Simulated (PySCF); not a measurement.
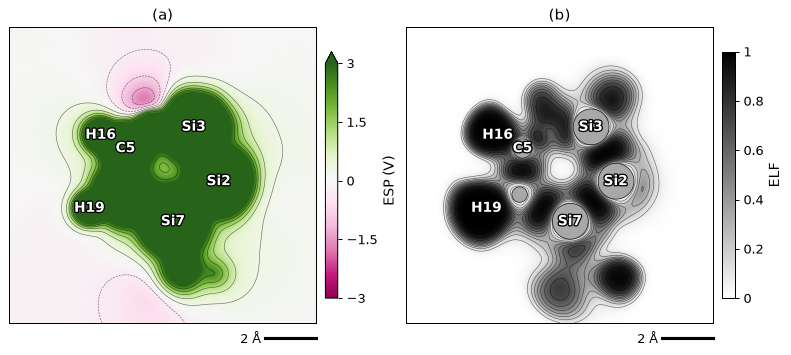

C₂H₁₄NPSi₄. (a) electrostatic potential; (b) ELF on the plane of atoms Si3, Si2 and Si7. Grey discs cover the atomic cores in the ELF map.

Geometry: GFN2-xTB.

Computed with PBE0/pcSseg-1, SCF density, gas phase, non-relativistic in PySCF 2.14.0.

```yaml
atoms:
  - { symbol: C, position_ang: [2.4983, 1.1214, -0.0311] }
  - { symbol: Si, position_ang: [1.1930, 0.2445, 1.0600] }
  - { symbol: Si, position_ang: [0.9815, -2.0127, 0.4865] }
  - { symbol: N, position_ang: [-0.3220, -2.2622, -0.6116] }
  - { symbol: C, position_ang: [-1.7023, -1.9139, -0.3294] }
  - { symbol: Si, position_ang: [-2.1805, -0.1066, -0.7855] }
  - { symbol: Si, position_ang: [-0.9120, 1.2542, 0.6274] }
  - { symbol: P, position_ang: [-0.8858, 3.3541, -0.1941] }
  - { symbol: H, position_ang: [2.2815, 0.9851, -1.0879] }
  - { symbol: H, position_ang: [2.5213, 2.1914, 0.1604] }
  - { symbol: H, position_ang: [3.4990, 0.7380, 0.1470] }
  - { symbol: H, position_ang: [1.6490, 0.4795, 2.4487] }
  - { symbol: H, position_ang: [2.1215, -2.5946, -0.2271] }
  - { symbol: H, position_ang: [0.6669, -2.8366, 1.6614] }
  - { symbol: H, position_ang: [-0.1309, -2.2312, -1.6006] }
  - { symbol: H, position_ang: [-2.3506, -2.6178, -0.8605] }
  - { symbol: H, position_ang: [-1.8701, -2.0851, 0.7357] }
  - { symbol: H, position_ang: [-1.8757, 0.0284, -2.2213] }
  - { symbol: H, position_ang: [-3.6440, -0.0410, -0.6894] }
  - { symbol: H, position_ang: [-1.6770, 1.4614, 1.8794] }
  - { symbol: H, position_ang: [0.1231, 3.7886, 0.6417] }
  - { symbol: H, position_ang: [0.0057, 3.0744, -1.2106] }
```

Question: What does the map show?

Answer:
- The plane passes through Si, C and H nuclei.
- Si–Si (2.34 Å): the ELF peaks at about 1 between the atoms; a covalent bond.
- C–H (1.09 Å): the ELF climbs to about 1 towards the hydrogen, as it does in any bond to H (an ordinary covalent bond to hydrogen).
- The ELF also peaks beside N4, away from the bonds: lone-pair regions.
- Outside the dense part of the molecule the potential is most negative (−1.7 V) near N4, which lies off the plane.

The PBE0/pcSseg-1 NMR shielding run behind this (22 atoms in its input) took 86 s of wall time on one thread of Arm Neoverse V1, with a peak memory of 1.1 GiB. The host was shared with other jobs.
